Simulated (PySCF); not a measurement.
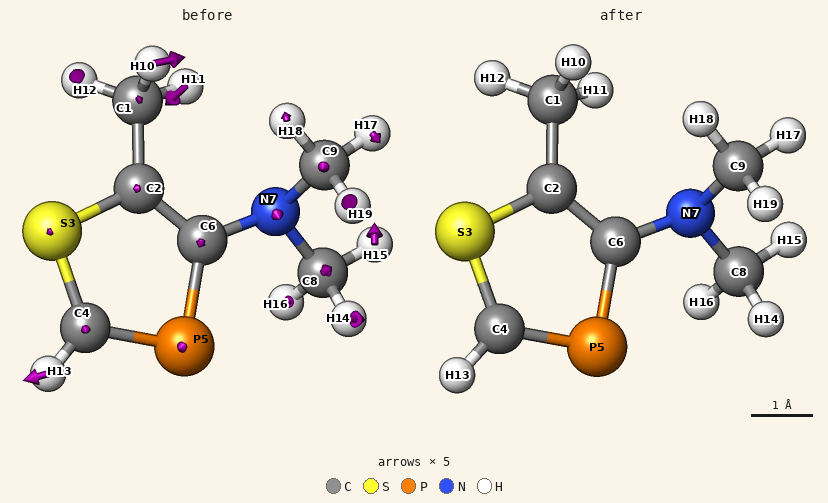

The structure of C$_{6}$H$_{10}$NPS before (left) and after (right) a relaxation, at one scale. The purple arrows give the displacements, magnified 5 times.

Style: ball-and-stick. Shown at a tilt.

The start comes from GFN2-xTB. Its atoms were then displaced at random by about 0.01 Å.

Theory: PBE0-D3(BJ)/def2-SVP geometry optimisation, gas phase in PySCF 2.14.0, density-fitted response routines. 

What changed between the two?

The largest moves after the best rigid fit, 0.13 Å, are those of H10 and H11. Largest moves by element: H 0.13 Å, C 0.05 Å, N 0.05 Å, P 0.04 Å, S 0.02 Å. Near-neighbour distances that change, for instance: C4–H13 1.037 → 1.092 Å, C4–P5 1.734 → 1.707 Å, C2–C6 1.360 → 1.383 Å, C1–H12 1.079 → 1.100 Å. Bond angles that change, for instance: S3–C4–H13 120.4° → 116.9°, P5–C4–H13 121.9° → 125.2°, C6–N7–C8 113.9° → 115.9°. After 5 geometry steps the energy has fallen by 0.165 eV.

The PBE0-D3(BJ)/def2-SVP geometry optimisation behind this (19 atoms in its input) took 94 s of wall time on one thread of Arm Neoverse V2, with a peak memory of 0.84 GiB. The host was shared, so the time is rough.
